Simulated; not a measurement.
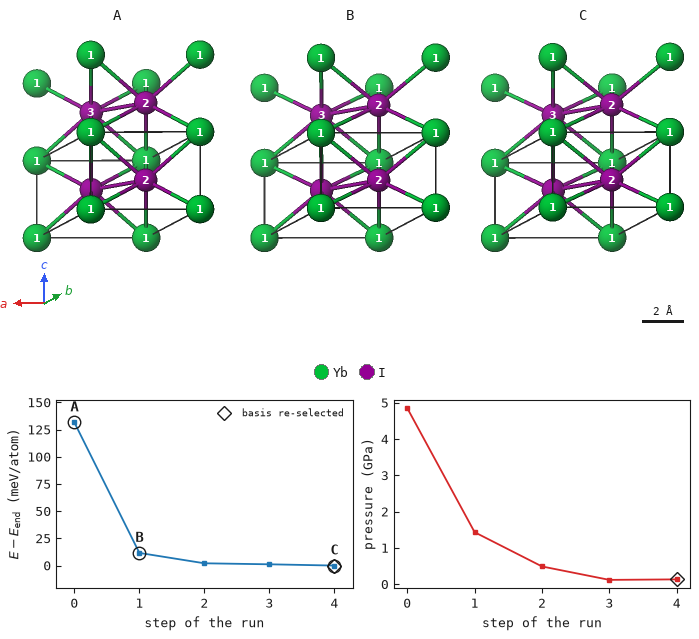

Frames of a relaxation of a crystal of YbI2 (a generated structure, set up in P6/mmm) (coarse preliminary run), marked on the history of the run. Style: ball-and-stick. Shown: the cell of the calculation, repeated 1 × 1 × 2 with one cell outlined, from a free direction.

Level of theory: DFT PBE, scalar-relativistic, plane waves, PAW. Settings: plane-wave cutoff 420 eV; k-point mesh 6 × 6 × 4; occupations gaussian; smearing width 0.1 eV; collinear spin; cell and atoms relaxed; force threshold 0.04 eV/Å; at most 70 steps.

> What happens along the run?

The atoms keep their places relative to the cell (all moves are under 0.005 Å). The volume changes by +11.7 %, with a = b 5.425 → 5.817 Å (+7.2 %), c 4.021 → 3.907 Å (−2.8 %). Near-neighbour distances that change, for instance: I2–I3 3.132 → 3.358 Å, Yb1–I2 3.722 → 3.885 Å. The space group stays P6/mmm (No. 191). Over 3 accepted moves (4 points after the start) the energy falls by 132 meV per atom. All forces vanish by symmetry, so only the cell relaxes. The pressure goes from 4.85 to 0.13 GPa. The SCF was repeated once at an unchanged geometry on a basis and grid sized afresh for the cell, which shifted the energy by 1.2 meV per atom at most. The program noted that the starting moments weren't kept. From step 0 to 1: volume +7.0 %, energy −120 meV per atom. From step 1 to 4: volume +4.4 %, energy −11.6 meV per atom.

Limits of the set-up: the k-point mesh is coarse for a cell with partly filled bands; 4f states are treated without a Hubbard U.

Cost: the PBE cell relaxation behind this (3 atoms in its input) needed 66 s of wall time on one thread of Intel Xeon Platinum 8259CL (Skylake/Cascade Lake), with a peak memory of 0.55 GiB. The command was `dft run input.yaml --threads 1 --pin off --max-ram 2560MiB --backend cpu --events-out ev --progress --plain --runs-dir out`. The host was shared, and the program was a development build.
